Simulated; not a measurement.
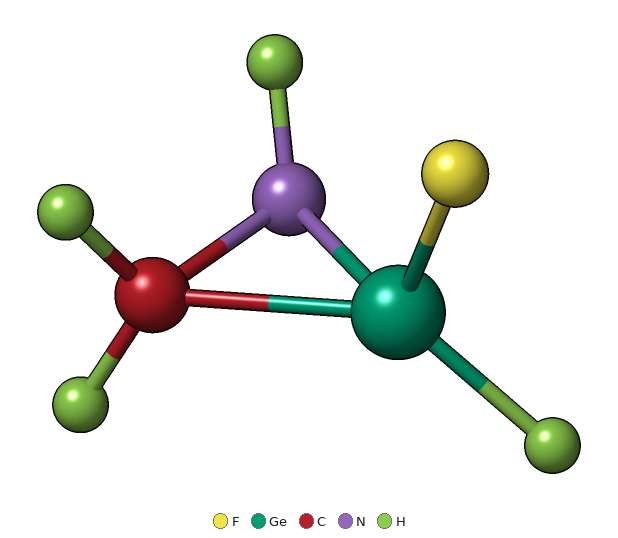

Harmonic vibrations computed with RKS PBE0-D4/def2-TZVP at a stationary point of the same level.

### Minimum or transition state?

A minimum: no imaginary frequency, and the lowest mode lies at 194 cm⁻¹.

### How many vibrational modes are there, and where do they lie?

18 modes: 194, 207, 471, 565, 619, 682, 717, 729, 779, 981, 994, 1095, 1242, 1461, 2235, 3099, 3183, 3572 cm⁻¹.

Cost: the PBE0-D4/def2-TZVP vibrational analysis behind this (8 atoms in its input) took 2.6 min of wall time on 2 threads of Intel Xeon Platinum 8259CL. The host was shared, so the time is rough. The program was a development build.
